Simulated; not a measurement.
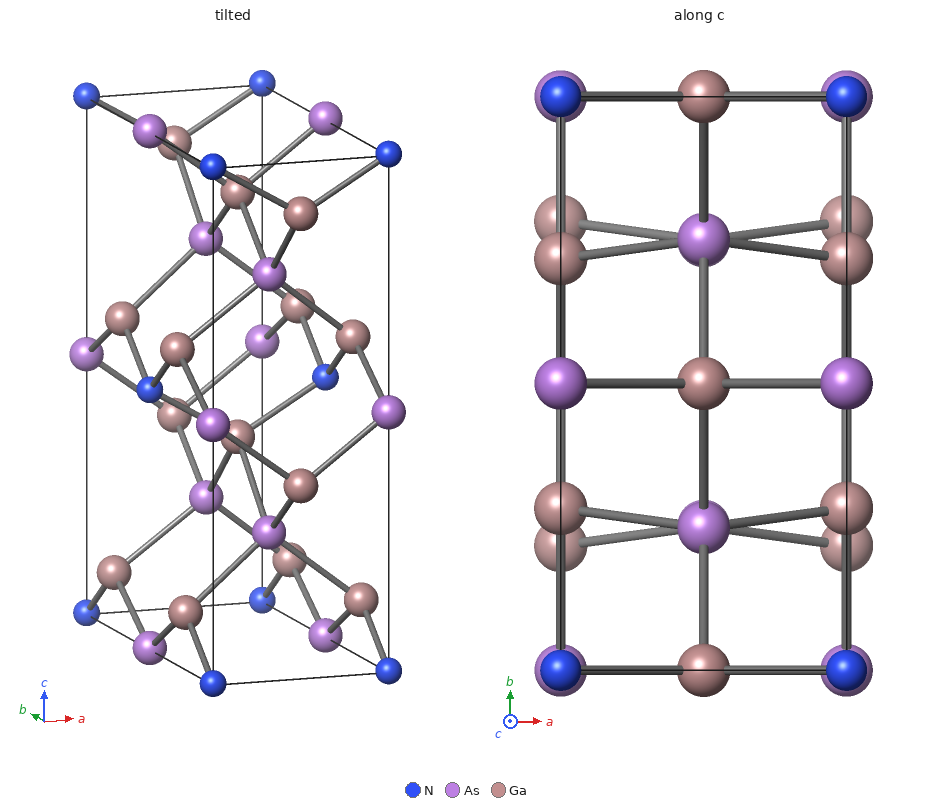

Ball-and-stick representation of a periodic structure, projected slightly off an axis and along the c axis. The conventional unit cell is drawn as a box.

Ga4As3N, space group Amm2 (No. 38), a = 3.809 Å, b = 7.648 Å, c = 10.772 Å, α = 90.00°, β = 90.00°, γ = 90.00°. Origin of the cell: a structure type filled with these elements by a generator (whether the compound takes this form wasn't checked). Earlier steps of the study, as a rule a relaxation of our own, may have changed the cell and positions, so they can lie some per cent off the listed ones. An electronic-structure calculation with the program was run on it.

This one geometry was computed with an electronic-structure code (DFT, plane waves, PAW) at three levels of theory: PBE, r2SCAN and PBE with spin-orbit coupling. It was relaxed beforehand with r2SCAN.

Which level gives the highest pressure at this volume, and what does that say about its equilibrium volume?

Answer. Highest: PBE (3.2 GPa) and PBE with spin-orbit coupling (3.2 GPa), which points to the largest equilibrium volume. Lowest, with the smallest volume: r2SCAN (0.0 GPa). Levels within 0.5 GPa of each other can't be told apart.

How does the band gap change with the level of theory?

Answer. All levels give a metal, though semilocal functionals underestimate gaps and can close a small one.

Collect the results in a table.

Answer.
| level | cutoff (eV) | k-mesh of the run's cell | gap (eV) | pressure (GPa) |
| --- | --- | --- | --- | --- |
| PBE | 420 | 6×4×4 | metal | 3.2 |
| r2SCAN | 500 | 6×4×4 | metal | 0.0 |
| PBE with spin-orbit coupling | 420 | 6×4×4 | metal | 3.2 |

Gaps are taken on the k-mesh, the band path or extra points of each run.

Run times: 3 timed runs behind this (inputs of 8 atoms) took 24 s to 1.8 min of wall time each, on 4 threads of Arm Neoverse V1. Among them: r2SCAN single point, 24 s; PBE band structure, 25 s. Launch command: `dft run input.yaml --threads 4 --pin off --max-ram 6451MiB --backend cpu --events-out ev --progress --plain --runs-dir out`. Each time covers all that its run computed. The hosts were shared, and the program was a development build.
